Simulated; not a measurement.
# Atomic motion in the optical modes of TiTe₂

A single layer of TiTe₂ with a hexagonal cell, 3.6 Å from its lowest to its highest nuclei, with a = 3.608 Å in the plane. The arrows show how the atoms move in two of the vibrations at the zone centre; half a period later all arrows turn round. Modes computed with LDA by linear response.

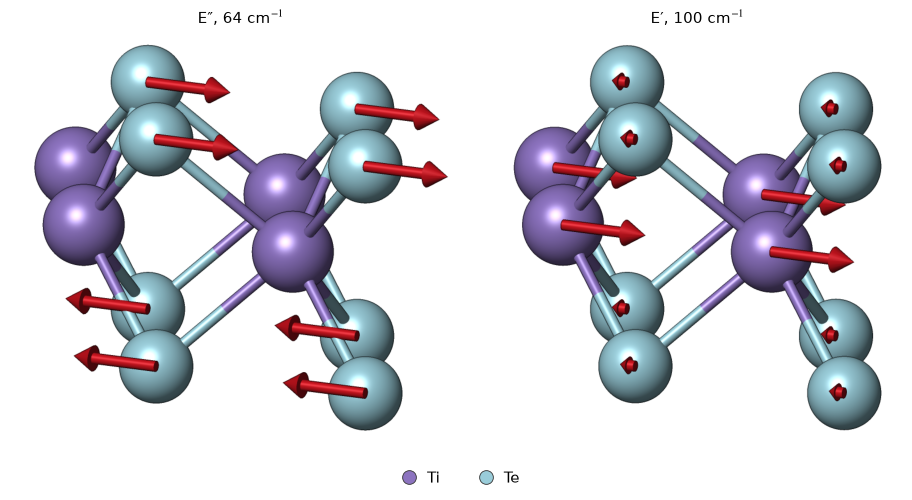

The E″ mode at 64 cm⁻¹ is twofold, so the motion can also point elsewhere; in it only Te atoms move. The E′ mode at 100 cm⁻¹ is twofold, so the motion can also point elsewhere; in it Ti has 84 % of the kinetic energy.

Cost of the run (DFPT phonons, LDA, TiTe2, 3 atoms, k-mesh 15×15×1, cutoff 420 eV): 89 s of wall time on 8 threads of Arm Neoverse V1, shared host.
